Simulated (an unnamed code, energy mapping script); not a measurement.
# MnSe in the NiAs structure: J from the energies of magnetic orders

Aim: the exchange couplings of MnSe in the NiAs structure from the energies of a few collinear orders, and the ordering temperature that they give.

Calculated with the unnamed code; HSE06; plane waves, collinear spin, no spin–orbit coupling.

In doubt: warnings of the run leave room for a lower electronic state (in some of the runs), so energies may not be the lowest and differences between runs may mislead.

## (1) Starting point

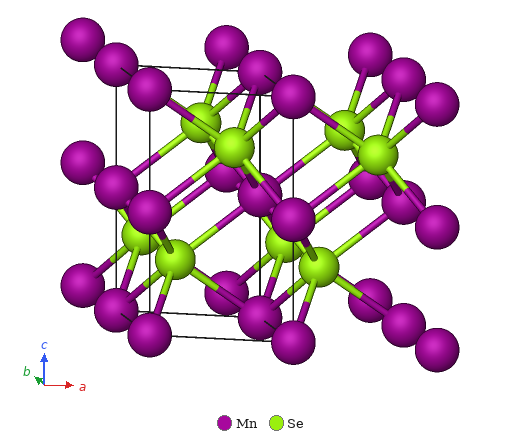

The cell as given, slightly off an axis (manganese purple, selenium green). 2×2×1 cells are drawn. Bonds to atoms that aren't drawn are left out. Some periodic images of atoms are drawn too.

Structure file:

```cif
data_structure
_symmetry_space_group_name_H-M 'P6_3/mmc'
_symmetry_Int_Tables_number 194
_cell_length_a 3.9180
_cell_length_b 3.9180
_cell_length_c 6.4912
_cell_angle_alpha 90.000
_cell_angle_beta 90.000
_cell_angle_gamma 120.000
_cell_volume 86.30
loop_
_atom_site_label
_atom_site_type_symbol
_atom_site_symmetry_multiplicity
_atom_site_Wyckoff_symbol
_atom_site_fract_x
_atom_site_fract_y
_atom_site_fract_z
_atom_site_occupancy
Mn1 Mn 2 a 0.00000 0.00000 0.00000 1
Se1 Se 2 c 0.33333 0.66667 0.25000 1
```

This cell was built for the study (NiAs prototype, lattice guessed from radii), not taken from an experiment; the compound need not form in this structure.

The cell was relaxed beforehand in the unnamed code under PBE with U = 3.2 eV on Mn d, ortho-atomic projectors, from parallel moments.

A hybrid functional removes part of the self-interaction of all shells with no element-specific parameter, at many times the cost.

## (2) Parallel start in cell A (4 atoms)

Each cell gets its own parallel run on the same mesh, so that most of the mesh error cancels in the differences.

input.yaml reads:

```yaml
crystal:
  lattice:
    - [3.918036752, -2.9566e-05, 0.0]
    - [-1.958992771, 3.393134143, 0.0]
    - [0.0, 0.0, 6.491228561]
  atoms:
    - { symbol: Mn, position: [0.0, 0.0, 0.0], spin: 4.5 }
    - { symbol: Mn, position: [0.0, 0.0, 0.5], spin: 4.5 }
    - { symbol: Se, position: [0.333333333, 0.666666667, 0.25] }
    - { symbol: Se, position: [0.666666667, 0.333333333, 0.75] }
magnetization:
  spin_polarized: true
kpoints:
  mp_grid: { grid: [6, 6, 3] }
hamiltonian:
  xc: hse06
scf:
  occupations: { method: fermi_dirac, width: 0.05 }
output:
  eigenvalues: true
```

Launch:

```console
$ dft run input.yaml --threads 4 --pin off --max-ram 8192MiB --backend cpu --events-out ev --progress --plain --runs-dir out
```

Numbers of over 12 decimals in the logs are rounded to 6 here.

The program printed:

```text
Engine: dft, aarch64-unknown-linux-gnu
Pseudopotentials: kind: paw
Pseudopotential: Mn, paw, valence charge 15, recommended cutoff 420 eV (normal), Mn.paw
Pseudopotential: Se, paw, valence charge 16, recommended cutoff 420 eV (normal), Se.paw
Functional definition: HSE06
  parameter a = 0.25
  parameter omega = 0.11/bohr
  exchange = pbe_x - a*pbe_x_sr(omega) + a*exact_x_sr(omega)
  correlation = pbe_c
Crystal: 4 atoms, lattice volume = 86.297 Å³
Basis set: ecut = 420 eV, 1713 PW (Γ)
Bands: 43, of which v1, the nominal top of the filled ones, is band 31 counted from 1 (30 counted from 0)
Symmetry: 24 space group operations
Space group: P63/mmc (ITA 194), of the structure as read, at distance tolerance 4.4e-5 Å
Magnetic group: BNS 194.263 (UNI 1493), of the structure as read, at distance tolerance 4.4e-5 Å
k-points: 14 of 108
Non-local potential: Mn, projectors of the file, l = 0: 3, l = 1: 2, l = 2: 3, l = 3: 1
Non-local potential: Se, projectors of the file, l = 0: 2, l = 1: 2, l = 2: 3, l = 3: 1
PAW form: soft (Blöchl's): semilocal exchange-correlation on the pseudo side does not see the compensation charge
PAW frozen core: Mn, regenerated for the run's functional, and the local potential with it (the file was generated under x = pbe(κ = 0.804, μ = 0.219515), c = pbe(β = 0.066725))
PAW frozen core: Se, regenerated for the run's functional, and the local potential with it (the file was generated under x = pbe(κ = 0.804, μ = 0.219515), c = pbe(β = 0.066725))
PAW one-centre angular grid: Mn, 590 points (default); XC on 64 Gauss nodes
PAW one-centre angular grid: Se, 590 points (default); XC on 64 Gauss nodes
Initial density: superposition of atomic densities (chi_scale 0.1, normalization cell, long waves kept (reshape's long-wave potential 0.00 eV rms))
Starting moments: Σ|m| = 9 μB on 2 of 4 sites
Initial wavefunctions: pseudopotential atomic-orbital guess
Functional: x = pbe(κ = 0.804, μ = 0.219515), c = pbe(β = 0.066725), warm-up for x = pbe(κ = 0.804, μ = 0.219515) + 0.25 (exact − pbe) at short range (hse, ω = 0.207870 Å⁻¹), c = pbe(β = 0.066725); HSE06 as pw.x's `hse` composes it (authors' and Libxc's form: `xc: wpbeh`)
SCF iter   1: F=—  HF=-18747.516003 eV  |F-HF|=—  |Δ(HF+E_count)|=         —  Δρ=3.03e-1 (↑8.21e-2 ↓3.03e-1)  dr2=1.42e2  dr2_m=1.18e1  M=3.711 μB ∫|m|=4.353 μB  β_m=0.30  ethr=1.00e-1  ⟨swp⟩=7.1  Hψ=3346  notcnv=0
preconditioner: auto → Kerker (q_TF=auto, 2.582 Å⁻¹)  [metal: Δε(μ)=0.020 eV  Ē_g=8.886 eV  σ=0.050 eV  W_gap=0.10  n_scr=22 (ndim 8)  ℏωp=20.4 eV  f_vac=0.000  D(μ)=9.54/eV (n_scr^D=134)]
spin=Collinear: Kerker preconditioning applied to the charge; magnetization (m = ρ↑ − ρ↓) channel mixes plain (no charge-response kernel on spin).
iter 2 solved again at ethr=6.57e-3 eV; its pass at ethr=1.00e-1 eV (dr2=4.07e0 eV) is discarded
SCF iter   2: F=—  HF=-18737.638978 eV  |F-HF|=—  |Δ(HF+E_count)|=    9.88e0  Δρ=5.94e-2 (↑4.48e-2 ↓5.94e-2)  dr2=4.06e0  dr2_m=4.47e-1  M=8.854 μB ∫|m|=8.859 μB  β_m=1.00  ethr=6.57e-3  ⟨swp⟩=2.5  Hψ=5252  notcnv=0
SCF iter   3: F=—  HF=-18736.864495 eV  |F-HF|=—  |Δ(HF+E_count)|=   7.74e-1  Δρ=3.29e-2 (↑1.62e-2 ↓3.29e-2)  dr2=8.73e-1  dr2_m=1.29e-1  M=9.215 μB ∫|m|=9.224 μB  β_m=1.00  ethr=6.54e-3  ⟨swp⟩=3.3  Hψ=2888  notcnv=0  defer=1
SCF iter   4: F=—  HF=-18736.763122 eV  |F-HF|=—  |Δ(HF+E_count)|=   1.01e-1  Δρ=1.66e-2 (↑1.66e-2 ↓7.28e-3)  dr2=4.41e-1  dr2_m=3.11e-2  M=9.154 μB ∫|m|=9.166 μB  β_m=0.30  ethr=1.41e-3  ⟨swp⟩=4.1  Hψ=3437  notcnv=0  defer=1
Mixer restart at iter 4: flushing history
spin-set hold released at iteration 4 (site moments contracting): the magnetisation degrees of freedom join the quasi-Newton model from the next iteration; the mixer history was flushed
SCF iter   5: F=—  HF=-18736.824882 eV  |F-HF|=—  |Δ(HF+E_count)|=   6.18e-2  Δρ=9.44e-3 (↑9.44e-3 ↓7.77e-3)  dr2=6.51e-2  dr2_m=4.07e-2  M=9.366 μB ∫|m|=9.378 μB  β_m=0.51  ethr=7.11e-4  ⟨swp⟩=3.5  Hψ=2668  notcnv=0  defer=3
SCF iter   6: F=—  HF=-18736.965129 eV  |F-HF|=—  |Δ(HF+E_count)|=   1.40e-1  Δρ=6.06e-3 (↑5.85e-3 ↓6.06e-3)  dr2=2.22e-2  dr2_m=2.17e-2  M=9.510 μB ∫|m|=9.523 μB  β_m=0.75  ethr=1.05e-4  ⟨swp⟩=3.6  Hψ=2703  notcnv=0  defer=2
SCF iter   7: F=—  HF=-18736.995742 eV  |F-HF|=—  |Δ(HF+E_count)|=   3.06e-2  Δρ=1.03e-3 (↑7.11e-4 ↓1.03e-3)  dr2=3.70e-3  dr2_m=6.80e-5  M=9.610 μB ∫|m|=9.623 μB  β_m=0.79  ethr=3.58e-5  ⟨swp⟩=3.5  Hψ=2928  notcnv=0  defer=1
SCF iter   8: F=—  HF=-18736.996713 eV  |F-HF|=—  |Δ(HF+E_count)|=   9.71e-4  Δρ=4.68e-4 (↑4.68e-4 ↓3.92e-4)  dr2=7.20e-4  dr2_m=1.65e-5  M=9.598 μB ∫|m|=9.611 μB  β_m=0.89  ethr=5.97e-6  ⟨swp⟩=3.2  Hψ=2724  notcnv=0  defer=1
[...]
SCF 1 converged in 15 iterations: F = -18736.997165 eV  dr2 = 5.60e-10
  greatest PAW one-centre occupation: 1.003 electrons in one spin orbital (limit 2), on the Mn atom at site 1 (counted from 0), in its partial waves of l = 1
Initial density: handed on by an earlier stage of this run
Starting moments: Σ|m| = 9 μB on 2 of 4 sites; this step starts from the density that it was given
Initial wavefunctions: those handed on with the density
Functional: x = pbe(κ = 0.804, μ = 0.219515) + 0.25 (exact − pbe) at short range (hse, ω = 0.207870 Å⁻¹), c = pbe(β = 0.066725); HSE06 as pw.x's `hse` composes it (authors' and Libxc's form: `xc: wpbeh`)
Exchange kernel: α = 0.2500, screened, ω = 0.2079 Å⁻¹, Wigner–Seitz truncation, v(0) = 1046.0182 eV·Å³, q-mesh 6×6×3, nearest image of the exchange supercell L = 19.47 Å, pair-density grid 20×20×30, without the augmentation charges, whose exchange is taken in its separable form by FFT convolution over the k-point mesh (sized by the pseudopotential files, 24×24×45 at the most), smooth part of the exact exchange by density-matrix convolution
Frozen-core exchange: fock
[...]
preconditioner: auto → none  [insulator: Δε(μ)=1.028 eV  Ē_g=11.026 eV  σ=0.050 eV  W_gap=1.00  n_scr=22 (ndim 8)  ℏωp=20.4 eV  f_vac=0.022  D(μ)=0.00/eV (n_scr^D=0)]
[...]
SCF iter   3: F=—  HF=-18740.988178 eV  |F-HF|=—  |Δ(HF+E_count)|=   1.73e-2  Δρ=3.62e-3 (↑1.33e-3 ↓3.62e-3)  dr2=1.04e-2  dr2_m=2.05e-3  M=10.000 μB ∫|m|=10.013 μB  β_m=0.58  ethr=7.37e-5  ⟨swp⟩=3.6  Hψ=3392  notcnv=0
SCF iter   4: F=—  HF=-18740.981916 eV  |F-HF|=—  |Δ(HF+E_count)|=   6.26e-3  Δρ=6.41e-4 (↑3.56e-4 ↓6.41e-4)  dr2=5.62e-4  dr2_m=8.24e-5  M=10.000 μB ∫|m|=10.013 μB  β_m=0.63  ethr=1.58e-5  ⟨swp⟩=3.1  Hψ=3023  notcnv=0
SCF iter   5: F=—  HF=-18740.981814 eV  |F-HF|=—  |Δ(HF+E_count)|=   1.02e-4  Δρ=3.65e-4 (↑3.65e-4 ↓1.03e-4)  dr2=8.64e-5  dr2_m=3.14e-5  M=10.000 μB ∫|m|=10.013 μB  β_m=0.64  ethr=8.71e-7  ⟨swp⟩=4.0  Hψ=3108  notcnv=0
SCF iter   6: F=-18740.981769 eV  HF=-18740.981778 eV  |F-HF|=8.37e-6  |Δ(HF+E_count)|=   3.63e-5  Δρ=5.65e-5 (↑5.65e-5 ↓4.26e-5)  dr2=1.00e-5  dr2_m=2.68e-7  M=10.000 μB ∫|m|=10.013 μB  ethr=1.28e-7  ⟨swp⟩=3.2  Hψ=2602  notcnv=0
SCF 2 stopped early in 6 iterations: F = -18740.981769 eV  dr2 = 1.00e-5
  greatest PAW one-centre occupation: 1.006 electrons in one spin orbital (limit 2), on the Mn atom at site 1 (counted from 0), in its partial waves of l = 1
hybrid outer 1: dexx = +1.407e-1 eV, tail = 7.95e-4 eV
Exchange kernel: α = 0.2500, screened, ω = 0.2079 Å⁻¹, Wigner–Seitz truncation, v(0) = 1046.0182 eV·Å³, q-mesh 6×6×3, nearest image of the exchange supercell L = 19.47 Å, pair-density grid 20×20×30, without the augmentation charges, whose exchange is taken in its separable form by FFT convolution over the k-point mesh (sized by the pseudopotential files, 24×24×45 at the most), smooth part of the exact exchange by density-matrix convolution
Frozen-core exchange: fock
SCF iter   1: F=—  HF=-18740.980538 eV  |F-HF|=—  |Δ(HF+E_count)|=         —  Δρ=1.41e-4 (↑1.41e-4 ↓6.88e-5)  dr2=1.15e-5  dr2_m=5.88e-6  M=10.000 μB ∫|m|=10.013 μB  β_m=0.30  ethr=6.41e-6  ⟨swp⟩=3.4  Hψ=2495  notcnv=0
preconditioner: auto → none  [insulator: Δε(μ)=1.307 eV  Ē_g=11.172 eV  σ=0.050 eV  W_gap=1.00  n_scr=22 (ndim 8)  ℏωp=20.4 eV  f_vac=0.023  D(μ)=0.00/eV (n_scr^D=0)]
SCF iter   2: F=—  HF=-18740.980580 eV  |F-HF|=—  |Δ(HF+E_count)|=   4.16e-5  Δρ=8.28e-5 (↑8.28e-5 ↓6.68e-5)  dr2=7.67e-6  dr2_m=2.55e-6  M=10.000 μB ∫|m|=10.013 μB  β_m=0.47  ethr=1.66e-8  ⟨swp⟩=4.2  Hψ=3874  notcnv=0
SCF iter   3: F=—  HF=-18740.980584 eV  |F-HF|=—  |Δ(HF+E_count)|=   4.07e-6  Δρ=3.30e-5 (↑3.30e-5 ↓1.18e-5)  dr2=1.05e-6  dr2_m=2.90e-7  M=10.000 μB ∫|m|=10.013 μB  β_m=0.46  ethr=1.23e-8  ⟨swp⟩=3.1  Hψ=2340  notcnv=0  defer=1
SCF iter   4: F=—  HF=-18740.980584 eV  |F-HF|=—  |Δ(HF+E_count)|=   1.10e-7  Δρ=1.29e-5 (↑1.29e-5 ↓7.33e-6)  dr2=3.50e-7  dr2_m=4.26e-8  M=10.000 μB ∫|m|=10.013 μB  β_m=0.59  ethr=1.39e-9  ⟨swp⟩=3.9  Hψ=2462  notcnv=0  defer=3
iter 5 solved again at ethr=2.49e-11 eV; its pass at ethr=5.47e-10 eV (dr2=1.54e-8 eV) is discarded
SCF iter   5: F=-18740.980584 eV  HF=-18740.980584 eV  |F-HF|=1.11e-8  |Δ(HF+E_count)|=   1.51e-7  Δρ=4.74e-6 (↑2.54e-6 ↓4.74e-6)  dr2=1.71e-8  dr2_m=8.92e-9  M=10.000 μB ∫|m|=10.013 μB  ethr=2.49e-11  ⟨swp⟩=4.3  Hψ=5721  notcnv=0  defer=4
SCF 3 converged in 5 iterations: F = -18740.980584 eV  dr2 = 1.71e-8
hybrid outer 2: dexx = +8.160e-6 eV, tail = 5.91e-7 eV, Δε = 7.90e-3 eV (about 3.08e-4 eV left of the loop's levels)
this state was not tested for a lower state beside it, because the functional holds exact exchange (a hybrid, or Hartree-Fock), whose exchange loop this test does not read (fock_operator); the stability check (scf.self_checks: high) cannot read this state: a pseudopotential is PAW: the check reads norm-conserving sets alone
hybrid SCF converged: 2 outer / 11 inner (+15 warm-up), last move |dexx| = 8.16e-6 eV, tail = 5.91e-7 eV
Magnetization: 10.0000 μB (36.0000 up, 26.0000 down)
Absolute magnetization: 10.0008 μB (∫|ρ↑−ρ↓|, with the PAW one-centre terms)
Spin contamination: 0.0198 ħ² per cell (⟨S²⟩ above its minimum at these occupations)
Per-site moments (μB) at R_I (Å): [(4.604008, 1.148389), (4.604008, 1.148389), (0.118205, 1.148389), (0.118205, 1.148389)]
Free energy (F): -18740.980562 eV
Frozen-core exchange: fock
Harris-Foulkes:  -18740.980562 eV  (|F-HF|=1.11e-8)
Internal energy: -18740.980562 eV  (E = F + TS)
E sigma→0 (E₀):  -18740.980562 eV
Entropy (-TS):   -0.000000 eV (-0.000 meV/atom)
Fermi energy:    10.066721 eV
--- Per-component energies (eV) ---
  E_band       = -1540.352986
  E_kinetic    = 830.659420
  E_local      = -9150.197370  (includes V_loc(G=0)·N_el)
  E_nonlocal   = -681.867007
  E_hartree    = 4157.042911
  E_xc         = -343.643382
  E_vxc        = -380.541251  (∫ρ·V_xc dr)
  E_exx        = -270.591222  (= α·E_x^exact, valence–valence)
  E_paw        = -6256.233401  (= ΣΔE_a)
  E_vpaw       = 68.688067  (= ΣTr[D̂ρ^β])
  E_aug_tail   = -0.001182  (compensation charges beyond the density's cutoff)
  E_ewald      = -7023.614244
  E_core_change = -2.535086  (= ΣΔE_core)
  E_smearing   = -0.000000  (= −TS)
  E_closure    = -0.000000  (closes the sum)
  Σ components = -18740.980562   (vs F -18740.980562, Δ=3.64e-12)
--- Band table (eV; the first three rows and the last of 28) ---
  k-point 0 ↑: bands = [... 27 lower, 4.3015, 4.6420, 4.6420, 5.5447, 8.1434, 8.1878, 8.1878, 9.3808, ... 8 higher]
  k-point 1 ↑: bands = [... 27 lower, 4.3569, 4.5186, 4.5186, 5.4727, 6.4913, 8.5494, 8.5494, 9.1377, ... 8 higher]
  k-point 2 ↑: bands = [... 27 lower, 4.3637, 4.5926, 4.6393, 5.5364, 6.6098, 7.7639, 8.0747, 8.4209, ... 8 higher]
  k-point 13 ↓: bands = [... 27 lower, 12.3400, 12.5505, 12.7859, 13.0102, 13.0102, 13.4278, 13.4278, 14.2071, ... 8 higher]
```

Elapsed: 28 s, on 4 threads of Arm Neoverse V2, shared host; peak memory 2 GiB; 99 s of CPU time.

Spin moment in the sphere by atom:

```tsv
atom	spin moment in the sphere (μB)
Mn1	4.60
Mn2	4.60
Se3	0.12
Se4	0.12
```

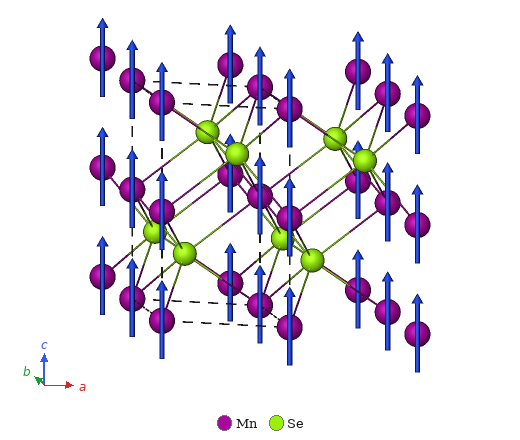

Spin moment in the sphere as arrows, the longest 4.60 μB. Up and down stand for the sign. Arrows give size and sign along the axis of quantisation, drawn up and down the page. Bonds to atoms that aren't drawn are left out. 2×2×1 cells are drawn. Some periodic images of atoms are drawn too.

The run ends ferromagnetic.

## (3) Run 2 (compensated +−; cell A, 4 atoms)

This order reverses 2 of the 2 neighbours at 3.25 Å and 0 of the 6 neighbours at 3.92 Å, counted for an average magnetic atom.

Changes to input.yaml since step 2:

```diff
@@ -7,3 +7,3 @@
     - { symbol: Mn, position: [0.0, 0.0, 0.0], spin: 4.5 }
-    - { symbol: Mn, position: [0.0, 0.0, 0.5], spin: 4.5 }
+    - { symbol: Mn, position: [0.0, 0.0, 0.5], spin: -4.5 }
     - { symbol: Se, position: [0.333333333, 0.666666667, 0.25] }
```

The program printed:

```text
[...]
Crystal: 4 atoms, lattice volume = 86.297 Å³
Basis set: ecut = 420 eV, 1713 PW (Γ)
Bands: 43, of which v1, the nominal top of the filled ones, is band 31 counted from 1 (30 counted from 0)
Symmetry: 12 space group operations
[...]
k-points: 17 of 108
[...]
Starting moments: Σ|m| = 9 μB on 2 of 4 sites
Starting magnetic order: altermagnet, g-wave, bulk spin-momentum locking; spin-degenerate planes through Γ normal to [0 0 1], [1 -1 0], [1 2 0], [2 1 0] of the run's lattice
[...]
SCF iter   1: F=—  HF=-18747.584733 eV  |F-HF|=—  |Δ(HF+E_count)|=         —  Δρ=2.19e-1 (↑2.19e-1 ↓2.19e-1)  dr2=1.40e2  dr2_m=1.12e1  M=-0.000 μB ∫|m|=4.203 μB  β_m=0.30  ethr=1.00e-1  ⟨swp⟩=7.2  Hψ=4105  notcnv=0
[...]
SCF iter  11: F=-18737.382311 eV  HF=-18737.382311 eV  |F-HF|=4.98e-7  |Δ(HF+E_count)|=   1.54e-6  Δρ=4.27e-5 (↑4.27e-5 ↓2.83e-5)  dr2=5.66e-7  dr2_m=8.33e-7  M=-0.000 μB ∫|m|=8.969 μB  ethr=1.02e-7  ⟨swp⟩=4.0  Hψ=2913  notcnv=0
SCF 1 stopped early in 11 iterations: F = -18737.382311 eV  dr2 = 5.66e-7
[...]
Frozen-core exchange: fock
SCF iter   1: F=—  HF=-18741.080221 eV  |F-HF|=—  |Δ(HF+E_count)|=         —  Δρ=1.63e-2 (↑1.63e-2 ↓1.63e-2)  dr2=1.43e-1  dr2_m=1.97e-1  M=-0.000 μB ∫|m|=9.435 μB  β_m=0.30  ethr=9.13e-9  ⟨swp⟩=11.1  Hψ=8942  notcnv=0
[...]
SCF iter   7: F=-18741.177206 eV  HF=-18741.177207 eV  |F-HF|=1.01e-6  |Δ(HF+E_count)|=   1.96e-5  Δρ=3.41e-5 (↑3.41e-5 ↓2.37e-5)  dr2=1.45e-6  dr2_m=3.49e-7  M=0.000 μB ∫|m|=9.508 μB  ethr=9.13e-9  ⟨swp⟩=4.1  Hψ=3354  notcnv=0
SCF 2 stopped early in 7 iterations: F = -18741.177206 eV  dr2 = 1.45e-6
[...]
hybrid outer 1: dexx = +1.426e-1 eV, tail = 7.10e-4 eV
[...]
Frozen-core exchange: fock
SCF iter   1: F=—  HF=-18741.176172 eV  |F-HF|=—  |Δ(HF+E_count)|=         —  Δρ=1.11e-4 (↑1.11e-4 ↓1.06e-4)  dr2=1.23e-5  dr2_m=4.93e-6  M=0.000 μB ∫|m|=9.507 μB  β_m=0.30  ethr=5.72e-6  ⟨swp⟩=3.6  Hψ=3118  notcnv=0
[...]
SCF iter   6: F=-18741.176192 eV  HF=-18741.176192 eV  |F-HF|=7.37e-9  |Δ(HF+E_count)|=   2.56e-8  Δρ=3.05e-6 (↑2.23e-6 ↓3.05e-6)  dr2=1.29e-8  dr2_m=3.96e-9  M=0.000 μB ∫|m|=9.507 μB  ethr=1.85e-11  ⟨swp⟩=4.3  Hψ=6289  notcnv=0  defer=6
SCF 3 converged in 6 iterations: F = -18741.176192 eV  dr2 = 1.29e-8
[...]
Magnetization: 0.0000 μB (31.0000 up, 31.0000 down)
Absolute magnetization: 9.5119 μB (∫|ρ↑−ρ↓|, with the PAW one-centre terms)
[...]
Per-site moments (μB) at R_I (Å): [(4.527753, 1.148389), (-4.527759, 1.148389), (-3.0561419089139577e-7, 1.148389), (-3.056141904312025e-7, 1.148389)]
Free energy (F): -18741.176192 eV
Frozen-core exchange: fock
[...]
Internal energy: -18741.176192 eV  (E = F + TS)
E sigma→0 (E₀):  -18741.176192 eV
Fermi energy:    10.098483 eV
[...]
--- Band table (eV; the first three rows and the last of 34) ---
  k-point 0 ↑: bands = [... 27 lower, 8.0439, 8.2478, 8.3047, 8.3047, 11.5587, 12.5398, 12.5707, 12.5707, ... 8 higher]
  k-point 1 ↑: bands = [... 27 lower, 7.5490, 7.5490, 8.8682, 8.8682, 11.8689, 12.4783, 12.4783, 13.1659, ... 8 higher]
  k-point 2 ↑: bands = [... 27 lower, 7.0684, 7.6083, 8.3184, 8.4809, 12.2082, 12.5732, 12.7997, 13.0327, ... 8 higher]
  k-point 16 ↓: bands = [... 27 lower, 5.5177, 5.5177, 7.7463, 7.7463, 12.4919, 12.8075, 12.8075, 13.5319, ... 8 higher]
```

Elapsed: 36 s, on 4 threads; peak memory 2.1 GiB.

Spin moment in the sphere by atom:

```tsv
atom	spin moment in the sphere (μB)
Mn1	4.53
Mn2	-4.53
Se3	0.00
Se4	0.00
```

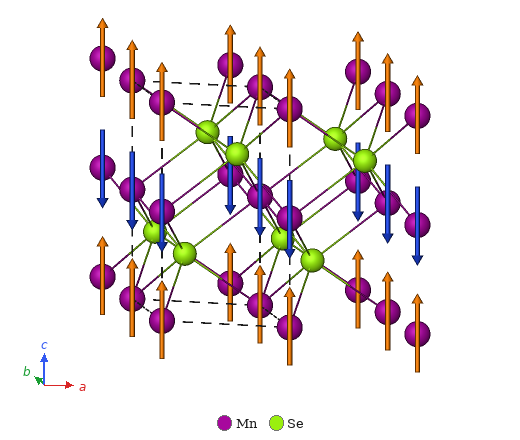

Spin moment in the sphere as arrows, the longest 4.53 μB. Up and down stand for the sign. Arrows give size and sign along the axis of quantisation, drawn up and down the page. The two directions have two colours. Bonds to atoms that aren't drawn are left out. 2×2×1 cells are drawn. Some periodic images of atoms are drawn too.

The run ends antiferromagnetic, 97.81 meV a magnetic atom below the parallel order of its cell.

(Continued in part 2 of 2.)

[Logs and program files are shortened in this print: banners, set-up blocks, solver, clock and traceback lines can be left out without a mark of their own.]

[Logs are printed without paths, hosts, clocks, repeated set-up lines and the standing remarks that a program may print on its own settings, such as how far it seeks lower states.]

[Hosts, paths, dates, database ids (printed as entryN), source tags and the programs' standing remarks are cut or masked in the printed files.]

[Where a cell is said to come from a database of computed structures, the database is the Materials Project.]
